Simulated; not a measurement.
Single-point calculation, with input and output: GaP

GaP (slab, 4 atoms in the cell), computed with DFT PBE+D3(BJ), scalar-relativistic, plane waves, PAW, PAW set soft_1, no spin polarisation.

Figures and captions count atoms from 1; the log counts them from 0 in places.

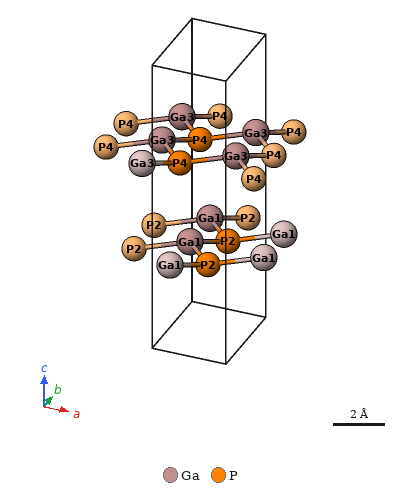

Figure 1. The input geometry (ball-and-stick view of the 1 × 2 repeat of the cell, with the vacuum cut short, seen slightly off an axis; neighbours outside the cell are drawn fainter; atoms are numbered from 1 in the order of the input).

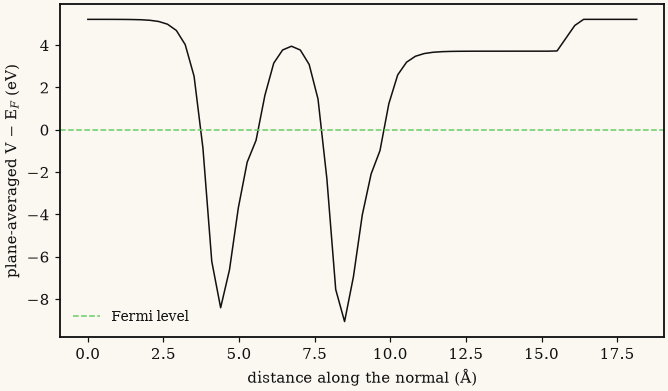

Figure 2. Plane average of the electrostatic potential energy of an electron across the cell, from the Fermi level. The vacuum level lies 3.71 eV above the Fermi level on the upper side and 5.22 eV on the lower.

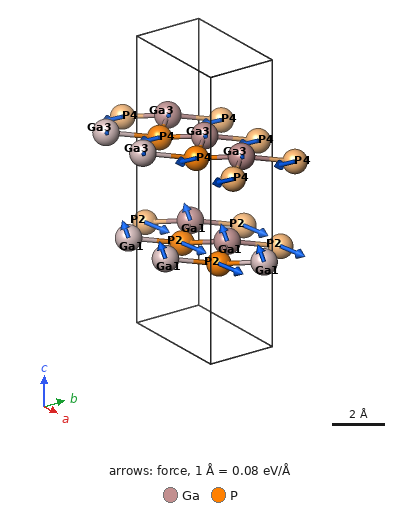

Figure 3. Forces on the atoms as blue arrows (ball-and-stick view of the 2 × 1 repeat of the cell, with the vacuum cut short, seen slightly off an axis; neighbours outside the cell are drawn fainter; atoms are numbered from 1 in the order of the input). The largest act on P2 (0.10 eV/Å); P4 (0.09 eV/Å); Ga1 (0.06 eV/Å). The geometry is not a stationary point of this energy.

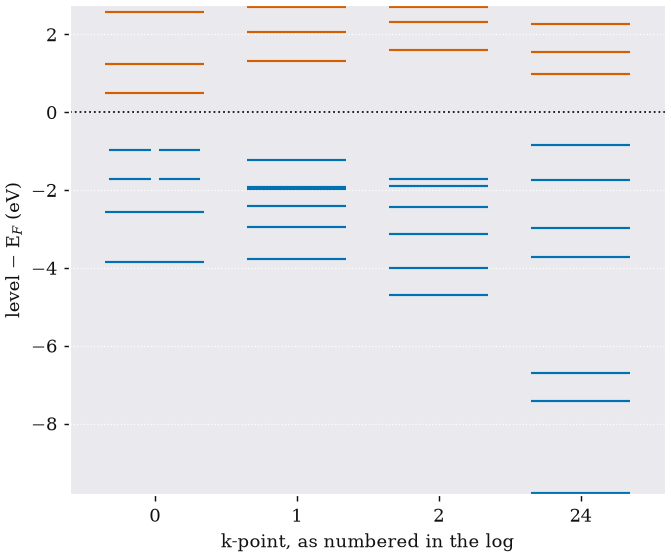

Figure 4. Kohn–Sham levels near the Fermi level (dotted) at the few k-points that the log prints; levels within 0.02 eV of each other stand side by side. Among these points the highest filled and lowest empty levels are 1.34 eV apart; the gap on the full mesh, 0.99 eV, has an edge at a point that isn't printed.

These pictures come from the run below.

**Input file**
```yaml
crystal:
  lattice:
    - [3.881207887, 0.0, 0.0]
    - [-1.9406039435, 3.3612246275, 0.0]
    - [0.0, 0.0, 18.2936108816]
  atoms:
    - { symbol: Ga, position: [0.3333333333, 0.6666666667, 0.2676784519] }
    - { symbol: P, position: [0.6666666667, 0.3333333333, 0.2459875215] }
    - { symbol: Ga, position: [0.0, 1.5, 0.4894392332] }
    - { symbol: P, position: [0.3333333333, 1.1666666667, 0.4677483027] }
basis:
  ecutwfc: 420
kpoints:
  mp_grid: { grid: [9, 9, 1] }
hamiltonian:
  xc: pbe
  pseudopotentials: { kind: paw, paw: { folder: soft_1 } }
  dispersion: d3bj
scf:
  occupations: { method: gaussian, width: 0.05 }
output:
  forces: true
  eigenvalues: true
efield:
  axis: 3
  dipole_correction: true
  ramp_width: 0.04
```

Launched with:
```bash
dft run input.yaml --threads 1 --pin off --max-ram 3072MiB --backend cpu --events-out ev --progress --plain --runs-dir out
```

**Output**
```
Engine: dft, x86_64-unknown-linux-gnu
Pseudopotentials: kind: paw
Pseudopotential: Ga, paw, valence charge 13, recommended cutoff 420 eV (normal), [file]
Pseudopotential: P, paw, valence charge 5, recommended cutoff 420 eV (normal), [file]
Functional definition: PBE
  parameter kappa = 0.804
  parameter beta = 0.06672455060314922
  exchange = pbe_x(kappa = kappa, mu = beta*pi^2/3)
  correlation = pbe_c(beta = beta)
Crystal: 4 atoms, lattice volume = 238.651 Å³
Basis set: ecut = 420 eV, 4729 PW (Γ), exchange–correlation on 54×54×250 points (8 copies of the dense FFT grid, shifted against one another)
Bands: 22, of which v1, the nominal top of the filled ones, is band 18 counted from 1 (17 counted from 0)
Symmetry: 2 space group operations
Space group: Cm (ITA 8), of the structure as read, at distance tolerance 6.2e-5 Å
k-points: 25 of 81 (time reversal used)
Non-local potential: Ga, projectors of the file, l = 0: 2, l = 1: 2, l = 2: 3, l = 3: 1
Non-local potential: P, projectors of the file, l = 0: 2, l = 1: 2, l = 2: 1
PAW form: soft (Blöchl's): semilocal exchange-correlation on the pseudo side does not see the compensation charge
PAW one-centre angular grid: Ga, 590 points (default); XC on 64 Gauss nodes
PAW one-centre angular grid: P, 110 points (default); XC on 64 Gauss nodes
Initial density: superposition of atomic densities (neutral atoms: chi_scale 0, normalization atom)
Initial wavefunctions: pseudopotential atomic-orbital guess
Functional: x = pbe(κ = 0.804, μ = 0.2195149727645171), c = pbe(β = 0.06672455060314922)
SCF iter   1: F=—  HF=-9078.973600 eV  |F-HF|=—  |Δ(HF+E_count)|=         —  Δρ=2.97e-2  dr2=3.36e0  ethr=3.10e-3  p=0.000 e·Å  D=6.58e-6 V/Å  ΔV_dip=-0.00 eV  dr2_dipole=1.82e-1  V_vac-E_F(+/−)=6.02/6.02 eV  ⟨swp⟩=8.8  Hψ=3474  notcnv=0
efield: sawtooth ramp at fractional position 0.8477 (placed from the atoms, in the widest stretch of the axis that holds none; the zero of the levels goes with the place), width 0.0400; the density the first Hamiltonian is built on has a dipole p = 0.000 e·Å; the dipole correction subtracts the counter field D = 6.58e-6 V/Å, which shifts the + side's vacuum level by -0.00 eV against the − side's; the planar-averaged density in the ramp window peaks in size at 3.5e-6 e/Å³
preconditioner: auto → Resta (q_TF=auto, 1.991 Å⁻¹)  ε∞=2.2  [insulator: Δε(μ)=1.713 eV  Ē_g=12.912 eV  σ=0.050 eV  W_gap=1.00  n_scr=28 (ndim 8)  ℏωp=14.4 eV  f_vac=0.532  D(μ)=0.00/eV (n_scr^D=0)  ε∞_Penn≈2.2  vacuum switching on, ρ_ref=1.2e-2 e/Å³]
SCF iter   2: F=—  HF=-9078.144475 eV  |F-HF|=—  |Δ(HF+E_count)|=   8.29e-1  Δρ=1.38e-2  dr2=4.28e-1  ethr=3.10e-3  p=0.173 e·Å  D=1.31e-1 V/Å  ΔV_dip=-2.40 eV  dr2_dipole=6.21e-2  V_vac-E_F(+/−)=3.85/6.25 eV  ⟨swp⟩=3.9  Hψ=1398  notcnv=0
SCF iter   3: F=—  HF=-9078.087822 eV  |F-HF|=—  |Δ(HF+E_count)|=   5.67e-2  Δρ=6.45e-3  dr2=1.05e-1  ethr=1.19e-3  p=0.073 e·Å  D=5.54e-2 V/Å  ΔV_dip=-1.01 eV  dr2_dipole=1.22e-2  V_vac-E_F(+/−)=4.26/5.28 eV  ⟨swp⟩=3.9  Hψ=1376  notcnv=0
SCF iter   4: F=—  HF=-9078.076588 eV  |F-HF|=—  |Δ(HF+E_count)|=   1.12e-2  Δρ=1.61e-3  dr2=6.73e-3  ethr=2.92e-4  p=0.114 e·Å  D=8.66e-2 V/Å  ΔV_dip=-1.58 eV  dr2_dipole=6.61e-4  V_vac-E_F(+/−)=3.76/5.34 eV  ⟨swp⟩=3.9  Hψ=962  notcnv=0
SCF iter   5: F=—  HF=-9078.077539 eV  |F-HF|=—  |Δ(HF+E_count)|=   9.52e-4  Δρ=3.82e-4  dr2=5.67e-4  ethr=1.87e-5  p=0.107 e·Å  D=8.11e-2 V/Å  ΔV_dip=-1.48 eV  dr2_dipole=1.78e-5  V_vac-E_F(+/−)=3.73/5.21 eV  ⟨swp⟩=2.4  Hψ=902  notcnv=0
SCF iter   6: F=—  HF=-9078.077592 eV  |F-HF|=—  |Δ(HF+E_count)|=   5.23e-5  Δρ=1.91e-4  dr2=8.29e-5  ethr=1.57e-6  p=0.108 e·Å  D=8.22e-2 V/Å  ΔV_dip=-1.50 eV  dr2_dipole=2.05e-7  V_vac-E_F(+/−)=3.72/5.23 eV  ⟨swp⟩=2.0  Hψ=1008  notcnv=0
SCF iter   7: F=—  HF=-9078.077667 eV  |F-HF|=—  |Δ(HF+E_count)|=   7.55e-5  Δρ=5.34e-5  dr2=6.14e-6  ethr=2.30e-7  p=0.108 e·Å  D=8.22e-2 V/Å  ΔV_dip=-1.50 eV  dr2_dipole=3.81e-8  V_vac-E_F(+/−)=3.72/5.22 eV  ⟨swp⟩=2.0  Hψ=1000  notcnv=0
SCF iter   8: F=—  HF=-9078.077674 eV  |F-HF|=—  |Δ(HF+E_count)|=   7.08e-6  Δρ=2.20e-5  dr2=8.58e-7  ethr=1.71e-8  p=0.109 e·Å  D=8.23e-2 V/Å  ΔV_dip=-1.51 eV  dr2_dipole=4.98e-10  V_vac-E_F(+/−)=3.71/5.22 eV  ⟨swp⟩=2.0  Hψ=1000  notcnv=0
SCF iter   9: F=-9078.077674 eV  HF=-9078.077674 eV  |F-HF|=1.66e-8  |Δ(HF+E_count)|=   2.86e-7  Δρ=3.87e-6  dr2=4.67e-8  ethr=2.78e-10  p=0.109 e·Å  D=8.23e-2 V/Å  ΔV_dip=-1.51 eV  dr2_dipole=5.60e-9  V_vac-E_F(+/−)=3.71/5.22 eV  ⟨swp⟩=5.8  Hψ=3310  notcnv=0
SCF 1 converged in 9 iterations: F = -9078.077674 eV  dr2 = 4.67e-8
  greatest PAW one-centre occupation: 0.995 electrons in one spin orbital (limit 2), on the Ga atom at site 2 (counted from 0), in its partial waves of l = 2
SCF converged after 9 iterations
Free energy (F): -9078.077674 eV
Harris-Foulkes:  -9078.077674 eV  (|F-HF|=1.66e-8)
Internal energy: -9078.077674 eV  (E = F + TS)
E sigma→0 (E₀):  -9078.077674 eV
Fermi energy:    -0.373839 eV
Dipole field:    D = 0.082195 V/Å  (p = 0.108404 e·Å, saw-weighted, corrected)
Work function:   Φ+ = 3.7145 eV   Φ− = 5.2182 eV
Levels:          The Fermi level and band energies are counted from a zero that moves with the ramp; work functions are not
--- Per-component energies (eV) ---
  E_band       = -404.124905
  E_kinetic    = 357.573237
  E_local      = -13886.182600  (includes V_loc(G=0)·N_el)
  E_nonlocal   = -122.465291
  E_hartree    = 7151.439210
  E_xc         = -270.427583
  E_vxc        = -230.969407  (∫ρ·V_xc dr)
  E_paw        = -5096.757839  (= ΣΔE_a)
  E_vpaw       = -824.705435  (= ΣTr[D̂ρ^β])
  E_aug_tail   = -0.000427  (compensation charges beyond the density's cutoff)
  E_efield     = 0.004455  (sawtooth field / dipole correction)
  E_vefield    = -0.252012  (∫n·V_field dr)
  E_ewald      = 2789.448943
  E_disp       = -0.709780  (pairwise vdW)
  E_smearing   = -0.000000  (= −TS)
  E_closure    = 0.000000  (closes the sum)
  Σ components = -9078.077674   (vs F -9078.077674, Δ=0.00e0)
--- Forces (eV/Å), atoms counted from 1 ---
  atom   1  Ga    -0.02211336    -0.01276716     0.05364441
  atom   2  P      0.08524104     0.04921394    -0.01952474
  atom   3  Ga     0.01062282     0.00613309    -0.00569226
  atom   4  P     -0.07374897    -0.04257899    -0.02838407
  max |Σ_I F_I| component: 4.33e-5 eV/Å
--- Band table (eV; the first three rows and the last of 25) ---
  k-point 0: bands = ["-16.1471", "-16.0194", "-16.0182", "-15.9567", "-15.9546", "-15.4327", "-15.3029", "-15.3026", "-15.2408", "-15.2402", "-12.6841", "-11.9396", "-4.2266", "-2.9334", "-2.0841", "-2.0779", "-1.3523", "-1.3520", "0.1223", "0.8599", "2.2028", "3.2164"]
  k-point 1: bands = ["-16.1407", "-16.0222", "-16.0141", "-15.9574", "-15.9542", "-15.4262", "-15.3059", "-15.2985", "-15.2427", "-15.2386", "-12.5566", "-11.8126", "-4.1409", "-3.3141", "-2.7864", "-2.3463", "-2.3003", "-1.5901", "0.9405", "1.6962", "2.3386", "3.1761"]
  k-point 2: bands = ["-16.1278", "-16.0278", "-16.0046", "-15.9621", "-15.9484", "-15.4127", "-15.3121", "-15.2893", "-15.2476", "-15.2322", "-12.1838", "-11.4413", "-5.0729", "-4.3685", "-3.5130", "-2.8115", "-2.2798", "-2.0828", "1.2292", "1.9559", "2.3171", "3.2103"]
  k-point 24: bands = ["-16.1106", "-16.0307", "-15.9957", "-15.9704", "-15.9292", "-15.3958", "-15.3157", "-15.2803", "-15.2543", "-15.2140", "-10.8985", "-10.1642", "-7.7963", "-7.0731", "-4.1001", "-3.3607", "-2.1217", "-1.2197", "0.6171", "1.1680", "1.8972", "2.4414"]
```

**Results in brief**

| quantity | value |
| --- | --- |
| outcome | converged |
| electrons treated | 36 |
| free energy | −9078.0777 eV |
| work function, top face | 3.71 eV |
| work function, bottom face | 5.22 eV |
| Fermi energy | −0.374 eV |
| gap on the k-point mesh | 0.99 eV |
| work function (upper face) | 3.71 eV |
| largest force (length of the vector) | 0.100 eV/Å |
| hardware | 1 thread of AMD EPYC (Zen 5), 32 GiB of memory available, shared host |
| wall time | 4.4 s |
| peak memory | 0.49 GiB |
